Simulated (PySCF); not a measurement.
## Electronic structure of C3H11NO2Si3 in real space

Input

```
{"job": {"kind": "nmr", "xc": "PBE0", "basis": "pcSseg-1"}, "charge": 0, "multiplicity": 1}
C      2.946879    -0.098961     0.685284
C      1.882820    -0.624699     0.096754
Si     0.503600     0.381249    -0.714441
C      0.250051    -0.327464    -2.466804
O     -0.821769    -0.726871    -2.847841
N     -1.007116     0.150286     0.068281
Si    -2.476871    -0.306493    -0.807867
Si    -1.122935     0.479055     1.783881
O      0.311922     0.952461     2.368861
H      3.707982    -0.698489     1.162976
H      3.110627     0.966588     0.706047
H      1.775105    -1.704649     0.109403
H      0.915611     1.784906    -0.872944
H      1.111116    -0.367208    -3.164650
H     -2.722292     0.655882    -1.874011
H     -3.525594    -0.117708     0.207904
H     -2.436393    -1.727766    -1.130915
H     -1.939314     1.653302     2.046139
H     -1.571474    -0.753209     2.431132
H      1.102896     0.440467     2.209775
```

Command:

```sh
OMP_NUM_THREADS=1 python probes_run.py task.json out
```

Geometry: GFN2-xTB.

The calculation used PBE0/pcSseg-1, SCF density, gas phase, non-relativistic (PySCF).

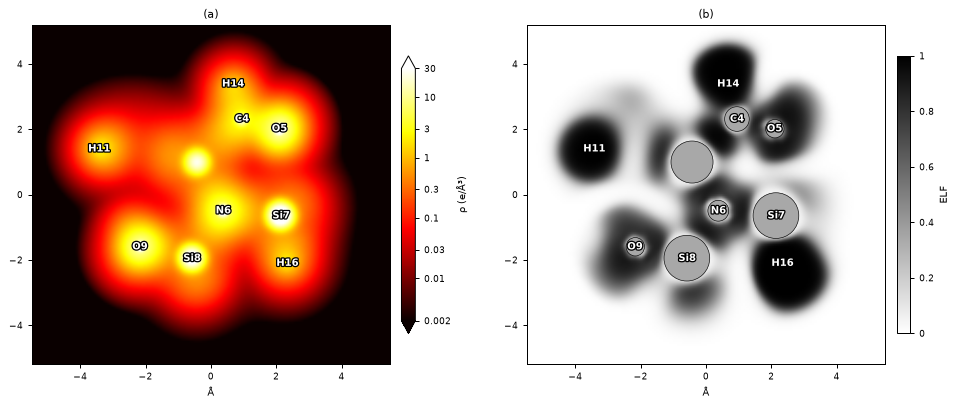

Figure 1. (a) electron density; (b) electron localisation function on the plane of atoms N6, Si7 and H16. Grey discs cover the atomic cores in the ELF map.

What does the map show?

Atoms in the plane: C, O, N, Si and H. C–O (1.21 Å): ρ is about 3.3 e/Å³ halfway; the ELF peaks at about 0.85 between the atoms: a short, multiple covalent bond. Si–O (1.62 Å): ρ is about 1.2 e/Å³ halfway; the ELF peaks at about 0.85 between the atoms: a polar covalent bond. Si–N (1.77 Å): the density is about 0.96 e/Å³ at the midpoint; the ELF peaks at about 0.90 between the atoms; a shared but strongly polarised pair. The ELF also peaks beside O9 and O5, away from the bonds: lone-pair regions.

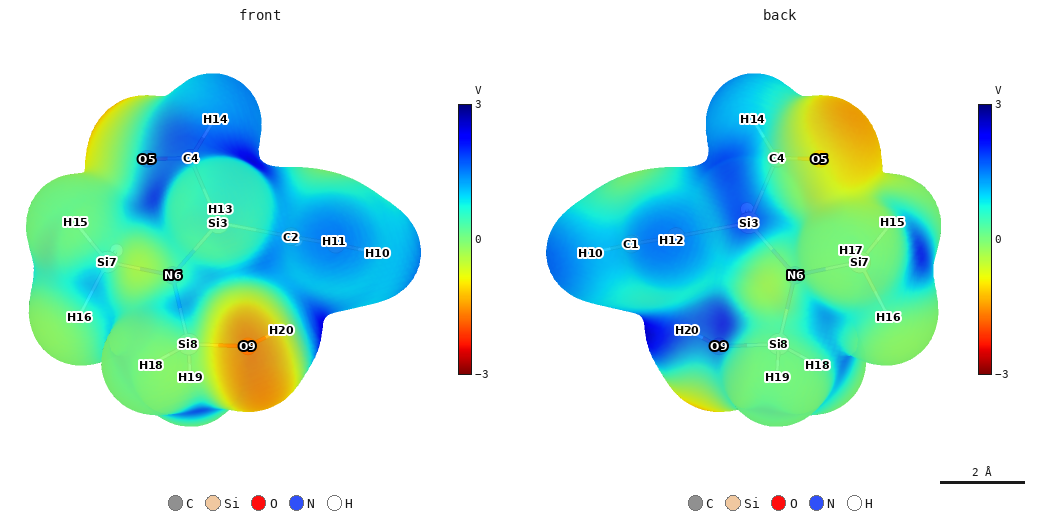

Figure 2. The molecular electrostatic potential painted on the density surface at 0.004 e/bohr³, seen from the front and from behind; the colour scale runs from red (negative) to blue (positive).

Which sites attract a positive test charge, and which a negative one?

A positive charge is drawn to the negative regions and a negative charge to the positive ones. The most negative region (about −1.6 V) lies over O9, the most positive (about +2.3 V) over Si3 and H20. O9 is a likely acceptor of a hydrogen bond.

Run time: the PBE0/pcSseg-1 NMR shielding run behind this (20 atoms in its input) needed 2 min (wall time) on one thread of Arm Neoverse V1, with a peak memory of 1 GiB. The host was shared, so the time is rough.
